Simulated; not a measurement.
Geometry relaxation, with input and output: Ni4SeS7 (part 1 of 3)

The run: geometry relaxation of Ni4SeS7 (R3, 12 atoms in the cell). Method and program: DFT PBE, scalar-relativistic, plane waves, PAW, spin-polarised.

The structure was built on a prototype by a generator; it need not be a known phase. Figures and captions count atoms from 1; the log counts them from 0 in places.

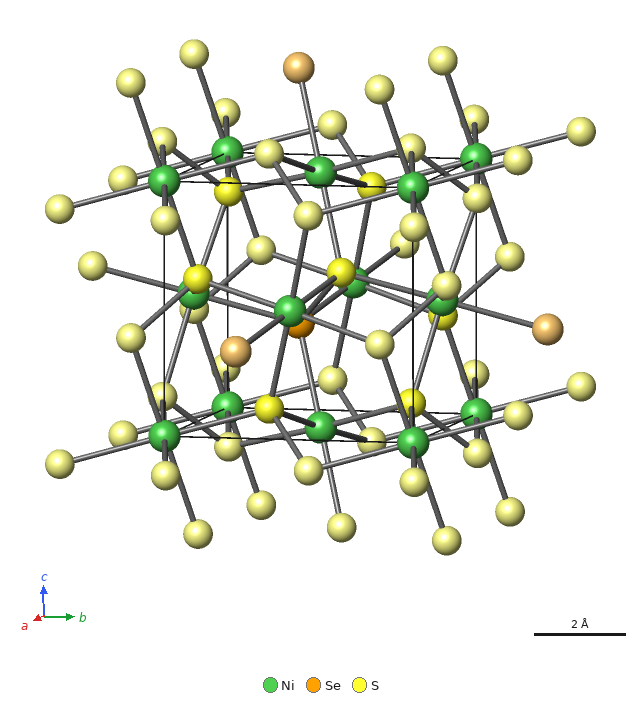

The input geometry (ball-and-stick view of the cell of the calculation, seen slightly off an axis; neighbours outside the cell are drawn fainter). Near neighbours in the crystal (not all of them lie inside the picture): Ni has 6 S at 2.39 Å; Ni has 5 S at 2.31 to 2.41 Å and 1 Se at 2.43 Å; Se has 3 Ni at 2.43 Å and 1 S at 2.26 Å; S has 3 Ni at 2.38 to 2.41 Å and 1 S at 2.10 Å; S has 3 Ni at 2.31 Å and 1 Se at 2.26 Å.

**The input**
```yaml
crystal:
  lattice:
    - [5.6781079311, 0.0092413997, 0.0092413997]
    - [0.0092413997, 5.6781079311, 0.0092413997]
    - [0.0092413997, 0.0092413997, 5.6781079311]
  atoms:
    - { symbol: Ni, position: [0.0006655045, 0.0006655045, 0.0006655045], spin: -0.76 }
    - { symbol: Ni, position: [0.5031405881, -0.0087382258, 0.5039686661], spin: 0.48 }
    - { symbol: Ni, position: [0.5039686661, 0.5031405881, -0.0087382258], spin: 0.48 }
    - { symbol: Ni, position: [-0.0087382258, 0.5039686661, 0.5031405881], spin: 0.48 }
    - { symbol: Se, position: [0.3851265042, 0.3851265042, 0.3851265042] }
    - { symbol: S, position: [0.1078639775, 0.6074122667, 0.8929195177] }
    - { symbol: S, position: [0.8929195177, 0.1078639775, 0.6074122667] }
    - { symbol: S, position: [0.6074122667, 0.8929195177, 0.1078639775] }
    - { symbol: S, position: [0.6142007252, 0.6142007252, 0.6142007252] }
    - { symbol: S, position: [0.893154798, 0.3947111528, 0.1055745249] }
    - { symbol: S, position: [0.1055745249, 0.893154798, 0.3947111528] }
    - { symbol: S, position: [0.3947111528, 0.1055745249, 0.893154798] }
basis:
  ecutwfc: 420
kpoints:
  mp_grid: { grid: [6, 6, 6] }
hamiltonian:
  xc: pbe
scf:
  occupations: { method: gaussian, width: 0.1 }
output:
  forces: true
  stress: true
  eigenvalues: true
  populations: true
  write_density: true
  write_potential: true
  elf: true
  volumetric_format: npy
magnetization:
  spin_polarized: true
relax:
  adjacent_minimum: "off"
  f_tol: 0.005
  max_steps: 80
  cell: { stress_tol: 0.05 }
```

Machine: 8 threads of Arm Neoverse N1, 98 GiB of memory available, shared host.

Launch command:
```bash
dft run input.yaml --threads 8 --pin off --max-ram 22528MiB --backend cpu --events-out ev --progress --plain --runs-dir out
```

**The program's output**
```
Engine: dft, aarch64-unknown-linux-gnu
Pseudopotentials: kind: paw
Pseudopotential: Ni, paw, valence charge 18, recommended cutoff 420 eV (normal), Ni.paw
Pseudopotential: Se, paw, valence charge 16, recommended cutoff 420 eV (normal), Se.paw
Pseudopotential: S, paw, valence charge 6, recommended cutoff 420 eV (normal), S.paw
Functional definition: PBE
  parameter kappa = 0.804
  parameter beta = 0.06672455060314922
  exchange = pbe_x(kappa = kappa, mu = beta*pi^2/3)
  correlation = pbe_c(beta = beta)
Crystal: 12 atoms, lattice volume = 183.066 Å³
Basis set: ecut = 420 eV, 3623 PW (Γ), exchange–correlation on 80×80×80 points (8 copies of the dense FFT grid, shifted against one another)
Bands: 80, of which v1, the nominal top of the filled ones, is band 65 counted from 1 (64 counted from 0)
Symmetry: 3 space group operations
Space group: R3 (ITA 146), of the structure as read, at distance tolerance 5.7e-5 Å
Magnetic group: BNS 146.10 (UNI 1240), of the structure as read, at distance tolerance 5.7e-5 Å
k-points: 40 of 216 (time reversal used)
Non-local potential: Ni, projectors of the file, l = 0: 3, l = 1: 2, l = 2: 3, l = 3: 1
Non-local potential: Se, projectors of the file, l = 0: 2, l = 1: 2, l = 2: 3, l = 3: 1
Non-local potential: S, projectors of the file, l = 0: 2, l = 1: 2, l = 2: 2
PAW form: soft (Blöchl's): semilocal exchange-correlation on the pseudo side does not see the compensation charge
PAW one-centre angular grid: Ni, 590 points (default); XC on 64 Gauss nodes
PAW one-centre angular grid: Se, 590 points (default); XC on 64 Gauss nodes
PAW one-centre angular grid: S, 110 points (default); XC on 64 Gauss nodes
Initial density: superposition of atomic densities (chi_scale 0.1, normalization cell, long waves kept (reshape's long-wave potential 0.02 eV rms))
Starting moments: Σ|m| = 2.2 μB on 4 of 12 sites
Initial wavefunctions: pseudopotential atomic-orbital guess
Functional: x = pbe(κ = 0.804, μ = 0.2195149727645171), c = pbe(β = 0.06672455060314922)
SCF iter   1: F=—  HF=-35138.152353 eV  |F-HF|=—  |Δ(HF+E_count)|=         —  Δρ=4.43e-2 (↑4.30e-2 ↓4.43e-2)  dr2=1.49e1  dr2_m=1.03e-1  M=0.727 μB ∫|m|=2.222 μB  β_m=0.30  ethr=3.10e-3  ⟨swp⟩=6.0  Hψ=22973  notcnv=0  defer=116
Mixer restart at iter 1: flushing history
preconditioner: auto → Kerker (q_TF=auto, 2.577 Å⁻¹)  [metal: Δε(μ)=0.009 eV  Ē_g=8.450 eV  σ=0.100 eV  W_gap=0.05  n_scr=56 (ndim 8)  ℏωp=25.7 eV  f_vac=0.000  D(μ)=9.14/eV (n_scr^D=80)]
spin=Collinear: Kerker preconditioning applied to the charge; magnetization (m = ρ↑ − ρ↓) channel mixes plain (no charge-response kernel on spin).
SCF iter   2: F=—  HF=-35142.710391 eV  |F-HF|=—  |Δ(HF+E_count)|=    4.56e0  Δρ=2.36e-2 (↑2.24e-2 ↓2.36e-2)  dr2=5.10e0  dr2_m=6.15e-2  M=0.777 μB ∫|m|=2.329 μB  β_m=0.43  ethr=3.10e-3  ⟨swp⟩=3.0  Hψ=10307  notcnv=0  defer=560
SCF iter   3: F=—  HF=-35144.939558 eV  |F-HF|=—  |Δ(HF+E_count)|=    2.23e0  Δρ=2.01e-2 (↑1.90e-2 ↓2.01e-2)  dr2=3.99e0  dr2_m=1.58e-2  M=0.775 μB ∫|m|=2.258 μB  β_m=0.46  ethr=3.10e-3  ⟨swp⟩=2.0  Hψ=7799  notcnv=0  defer=560
SCF iter   4: F=—  HF=-35144.753201 eV  |F-HF|=—  |Δ(HF+E_count)|=   1.86e-1  Δρ=8.72e-3 (↑8.72e-3 ↓8.40e-3)  dr2=2.01e-1  dr2_m=1.43e-2  M=0.776 μB ∫|m|=2.288 μB  β_m=0.67  ethr=3.07e-3  ⟨swp⟩=3.0  Hψ=10533  notcnv=0  defer=560
SCF iter   5: F=—  HF=-35145.153626 eV  |F-HF|=—  |Δ(HF+E_count)|=         —  Δρ=6.48e-3 (↑6.23e-3 ↓6.48e-3)  dr2=1.71e-1  dr2_m=1.84e-4  M=0.787 μB ∫|m|=2.291 μB  β_m=0.67  ethr=1.54e-4  ⟨swp⟩=2.0  Hψ=12594  notcnv=0  defer=560
Mixer restart at iter 5: flushing history
SCF iter   6: F=—  HF=-35145.254385 eV  |F-HF|=—  |Δ(HF+E_count)|=   1.01e-1  Δρ=6.99e-3 (↑6.99e-3 ↓6.70e-3)  dr2=2.13e-1  dr2_m=4.10e-3  M=0.704 μB ∫|m|=2.294 μB  β_m=0.52  ethr=1.31e-4  ⟨swp⟩=2.1  Hψ=12205  notcnv=0  defer=560
SCF iter   7: F=—  HF=-35145.204229 eV  |F-HF|=—  |Δ(HF+E_count)|=   5.02e-2  Δρ=3.38e-3 (↑1.31e-3 ↓3.38e-3)  dr2=2.46e-2  dr2_m=3.07e-3  M=0.807 μB ∫|m|=2.367 μB  β_m=0.61  ethr=1.31e-4  ⟨swp⟩=2.0  Hψ=10032  notcnv=0  defer=560
SCF iter   8: F=—  HF=-35145.214626 eV  |F-HF|=—  |Δ(HF+E_count)|=   1.04e-2  Δρ=2.74e-3 (↑2.18e-3 ↓2.74e-3)  dr2=1.40e-2  dr2_m=5.96e-3  M=0.852 μB ∫|m|=2.471 μB  β_m=0.80  ethr=1.89e-5  ⟨swp⟩=2.2  Hψ=8476  notcnv=0  defer=560
SCF iter   9: F=—  HF=-35145.216572 eV  |F-HF|=—  |Δ(HF+E_count)|=   1.95e-3  Δρ=2.16e-3 (↑2.16e-3 ↓1.74e-3)  dr2=1.47e-2  dr2_m=9.24e-4  M=0.888 μB ∫|m|=2.499 μB  β_m=0.77  ethr=1.08e-5  ⟨swp⟩=2.0  Hψ=11966  notcnv=0  defer=560
SCF iter  10: F=—  HF=-35145.215736 eV  |F-HF|=—  |Δ(HF+E_count)|=   8.36e-4  Δρ=1.05e-3 (↑8.15e-4 ↓1.05e-3)  dr2=1.90e-3  dr2_m=8.66e-4  M=0.908 μB ∫|m|=2.540 μB  β_m=0.69  ethr=1.08e-5  ⟨swp⟩=2.0  Hψ=10704  notcnv=0  defer=560
SCF iter  11: F=—  HF=-35145.215059 eV  |F-HF|=—  |Δ(HF+E_count)|=   6.77e-4  Δρ=6.58e-4 (↑5.19e-4 ↓6.58e-4)  dr2=1.79e-4  dr2_m=5.33e-4  M=0.932 μB ∫|m|=2.578 μB  β_m=0.28  ethr=1.46e-6  ⟨swp⟩=2.0  Hψ=10613  notcnv=0  defer=560
SCF iter  12: F=—  HF=-35145.214991 eV  |F-HF|=—  |Δ(HF+E_count)|=   6.75e-5  Δρ=4.03e-4 (↑2.66e-4 ↓4.03e-4)  dr2=5.27e-5  dr2_m=1.67e-4  M=0.953 μB ∫|m|=2.612 μB  β_m=0.86  ethr=1.37e-7  ⟨swp⟩=2.0  Hψ=11547  notcnv=0  defer=560
SCF iter  13: F=—  HF=-35145.215128 eV  |F-HF|=—  |Δ(HF+E_count)|=   1.37e-4  Δρ=1.48e-4 (↑1.48e-4 ↓6.77e-5)  dr2=4.90e-5  dr2_m=6.88e-6  M=1.005 μB ∫|m|=2.683 μB  β_m=0.93  ethr=4.05e-8  ⟨swp⟩=2.0  Hψ=11735  notcnv=0  defer=560
SCF iter  14: F=—  HF=-35145.215128 eV  |F-HF|=—  |Δ(HF+E_count)|=   5.63e-7  Δρ=1.12e-4 (↑1.12e-4 ↓7.51e-5)  dr2=4.56e-5  dr2_m=2.64e-6  M=1.003 μB ∫|m|=2.679 μB  β_m=0.96  ethr=3.77e-8  ⟨swp⟩=1.1  Hψ=6487  notcnv=0  defer=560
SCF iter  15: F=—  HF=-35145.215127 eV  |F-HF|=—  |Δ(HF+E_count)|=   1.42e-6  Δρ=1.32e-4 (↑5.39e-5 ↓1.32e-4)  dr2=3.80e-5  dr2_m=3.92e-6  M=1.006 μB ∫|m|=2.685 μB  β_m=0.74  ethr=3.51e-8  ⟨swp⟩=2.0  Hψ=9877  notcnv=0  defer=560
SCF iter  16: F=—  HF=-35145.215125 eV  |F-HF|=—  |Δ(HF+E_count)|=   1.81e-6  Δρ=5.43e-5 (↑2.79e-5 ↓5.43e-5)  dr2=7.27e-6  dr2_m=6.60e-7  M=1.004 μB ∫|m|=2.682 μB  β_m=0.87  ethr=2.92e-8  ⟨swp⟩=1.5  Hψ=7067  notcnv=0  defer=560
SCF iter  17: F=—  HF=-35145.215125 eV  |F-HF|=—  |Δ(HF+E_count)|=   2.10e-7  Δρ=1.18e-5 (↑8.69e-6 ↓1.18e-5)  dr2=5.16e-7  dr2_m=9.55e-9  M=1.003 μB ∫|m|=2.680 μB  β_m=0.70  ethr=5.60e-9  ⟨swp⟩=2.0  Hψ=7598  notcnv=0  defer=560
SCF iter  18: F=—  HF=-35145.215125 eV  |F-HF|=—  |Δ(HF+E_count)|=   2.22e-8  Δρ=3.53e-6 (↑3.33e-6 ↓3.53e-6)  dr2=2.83e-8  dr2_m=1.03e-8  M=1.003 μB ∫|m|=2.680 μB  β_m=0.85  ethr=3.97e-10  ⟨swp⟩=2.0  Hψ=7668  notcnv=0  defer=560
SCF iter  19: F=-35145.215125 eV  HF=-35145.215125 eV  |F-HF|=2.63e-8  |Δ(HF+E_count)|=   3.50e-9  Δρ=3.05e-6 (↑3.05e-6 ↓1.18e-6)  dr2=2.83e-8  dr2_m=1.87e-9  M=1.002 μB ∫|m|=2.680 μB  ethr=2.18e-11  ⟨swp⟩=12.6  Hψ=45872  notcnv=0
SCF 1 converged in 19 iterations: F = -35145.215125 eV  dr2 = 2.83e-8
  greatest PAW one-centre occupation: 1.001 electrons in one spin orbital (limit 2), on the Ni atom at site 0 (counted from 0), in its partial waves of l = 1
relax step   1: F+E_penalty+E_count = -35145.21512476 eV  Δ(F+E_penalty+E_count) = +0.000e0 eV  max|allowed force component| = 4.855e-2 eV/Å  Δτ_max = 0.0000 Å  P = +0.099 GPa  Ω = 183.066 Å³  (19 SCF iters, dr2 threshold 1.00e-7 eV, accepted)
Crystal: 12 atoms, lattice volume = 183.134 Å³
Initial density: handed on by an earlier stage of this run
Starting moments: Σ|m| = 2.2 μB on 4 of 12 sites; this step starts from the density that it was given
Initial wavefunctions: those handed on with the density
iter 1 solved again at ethr=7.24e-8 eV; its pass at ethr=3.10e-3 eV (dr2=9.41e-5 eV) is discarded
SCF iter   1: F=—  HF=-35145.215654 eV  |F-HF|=—  |Δ(HF+E_count)|=         —  Δρ=2.25e-4 (↑1.88e-4 ↓2.25e-4)  dr2=9.07e-5  dr2_m=1.57e-5  M=1.004 μB ∫|m|=2.682 μB  β_m=0.65  ethr=7.24e-8  ⟨swp⟩=3.0  Hψ=26651  notcnv=0
preconditioner: auto → Kerker (q_TF=auto, 2.222 Å⁻¹)  [metal: Δε(μ)=0.005 eV  Ē_g=8.617 eV  σ=0.100 eV  W_gap=0.03  n_scr=32 (ndim 8)  ℏωp=25.7 eV  f_vac=0.000  D(μ)=7.86/eV (n_scr^D=80)]
spin=Collinear: Kerker preconditioning applied to the charge; magnetization (m = ρ↑ − ρ↓) channel mixes plain (no charge-response kernel on spin).
SCF iter   2: F=—  HF=-35145.215672 eV  |F-HF|=—  |Δ(HF+E_count)|=   1.76e-5  Δρ=9.41e-5 (↑8.72e-5 ↓9.41e-5)  dr2=1.51e-5  dr2_m=4.83e-6  M=1.005 μB ∫|m|=2.684 μB  β_m=0.65  ethr=6.98e-8  ⟨swp⟩=2.8  Hψ=11057  notcnv=0
SCF iter   3: F=—  HF=-35145.215677 eV  |F-HF|=—  |Δ(HF+E_count)|=   5.45e-6  Δρ=6.49e-5 (↑2.19e-5 ↓6.49e-5)  dr2=4.15e-6  dr2_m=2.63e-6  M=1.006 μB ∫|m|=2.687 μB  β_m=0.81  ethr=1.16e-8  ⟨swp⟩=2.1  Hψ=9719  notcnv=0
SCF iter   4: F=—  HF=-35145.215679 eV  |F-HF|=—  |Δ(HF+E_count)|=   1.70e-6  Δρ=6.78e-5 (↑6.78e-5 ↓1.43e-5)  dr2=4.03e-6  dr2_m=2.26e-6  M=1.008 μB ∫|m|=2.688 μB  β_m=0.81  ethr=3.19e-9  ⟨swp⟩=2.0  Hψ=11640  notcnv=0
SCF iter   5: F=—  HF=-35145.215678 eV  |F-HF|=—  |Δ(HF+E_count)|=   8.40e-7  Δρ=2.27e-5 (↑1.43e-5 ↓2.27e-5)  dr2=4.29e-7  dr2_m=4.65e-7  M=1.010 μB ∫|m|=2.692 μB  β_m=0.88  ethr=3.10e-9  ⟨swp⟩=2.0  Hψ=11442  notcnv=0
SCF iter   6: F=—  HF=-35145.215678 eV  |F-HF|=—  |Δ(HF+E_count)|=   1.51e-7  Δρ=1.24e-5 (↑1.24e-5 ↓5.76e-6)  dr2=4.36e-7  dr2_m=4.67e-8  M=1.011 μB ∫|m|=2.694 μB  β_m=0.86  ethr=3.30e-10  ⟨swp⟩=2.1  Hψ=11012  notcnv=0
SCF iter   7: F=—  HF=-35145.215678 eV  |F-HF|=—  |Δ(HF+E_count)|=   2.52e-8  Δρ=4.47e-6 (↑2.99e-6 ↓4.47e-6)  dr2=4.75e-8  dr2_m=1.18e-8  M=1.011 μB ∫|m|=2.694 μB  β_m=0.88  ethr=3.30e-10  ⟨swp⟩=2.0  Hψ=10466  notcnv=0
SCF iter   8: F=—  HF=-35145.215678 eV  |F-HF|=—  |Δ(HF+E_count)|=   1.93e-8  Δρ=5.66e-6 (↑5.66e-6 ↓2.22e-6)  dr2=8.65e-8  dr2_m=5.40e-9  M=1.011 μB ∫|m|=2.694 μB  β_m=0.83  ethr=3.65e-11  ⟨swp⟩=2.0  Hψ=11523  notcnv=0
SCF iter   9: F=—  HF=-35145.215678 eV  |F-HF|=—  |Δ(HF+E_count)|=   1.58e-9  Δρ=2.12e-6 (↑1.35e-6 ↓2.12e-6)  dr2=7.11e-9  dr2_m=3.70e-9  M=1.011 μB ∫|m|=2.694 μB  β_m=0.91  ethr=3.65e-11  ⟨swp⟩=2.0  Hψ=11527  notcnv=0
SCF iter  10: F=—  HF=-35145.215678 eV  |F-HF|=—  |Δ(HF+E_count)|=   9.03e-9  Δρ=6.33e-6 (↑6.33e-6 ↓4.15e-6)  dr2=1.74e-7  dr2_m=1.03e-8  M=1.011 μB ∫|m|=2.694 μB  β_m=0.96  ethr=5.47e-12  ⟨swp⟩=2.0  Hψ=10467  notcnv=0
SCF iter  11: F=-35145.215678 eV  HF=-35145.215678 eV  |F-HF|=3.10e-8  |Δ(HF+E_count)|=   5.25e-9  Δρ=2.97e-6 (↑2.97e-6 ↓1.71e-6)  dr2=3.31e-8  dr2_m=1.70e-9  M=1.011 μB ∫|m|=2.694 μB  ethr=5.47e-12  ⟨swp⟩=5.0  Hψ=34366  notcnv=0
SCF 2 converged in 11 iterations: F = -35145.215678 eV  dr2 = 3.31e-8
[... from here on the iterations of each SCF are left out, up to the last one ...]
relax step   2: F+E_penalty+E_count = -35145.21567795 eV  Δ(F+E_penalty+E_count) = -5.532e-4 eV  max|allowed force component| = 2.465e-2 eV/Å  Δτ_max = 0.0036 Å  P = +0.032 GPa  Ω = 183.134 Å³  energy of the carried Pulay correction = -1.008e-5 eV  (11 SCF iters, dr2 threshold 1.47e-7 eV, accepted)
Crystal: 12 atoms, lattice volume = 183.158 Å³
Basis set: ecut = 420 eV, 3635 PW (Γ), exchange–correlation on 80×80×80 points (8 copies of the dense FFT grid, shifted against one another)
preconditioner: auto → Kerker (q_TF=auto, 2.222 Å⁻¹)  [metal: Δε(μ)=0.005 eV  Ē_g=8.614 eV  σ=0.100 eV  W_gap=0.03  n_scr=32 (ndim 8)  ℏωp=25.7 eV  f_vac=0.000  D(μ)=7.84/eV (n_scr^D=80)]
spin=Collinear: Kerker preconditioning applied to the charge; magnetization (m = ρ↑ − ρ↓) channel mixes plain (no charge-response kernel on spin).
SCF 3 converged in 11 iterations: F = -35145.215920 eV  dr2 = 6.00e-9
```

Run time: the PBE cell relaxation behind this (12 atoms in its input) took 5.5 min on 8 threads of Arm Neoverse N1. The machine was shared with other jobs. The program was a development build.
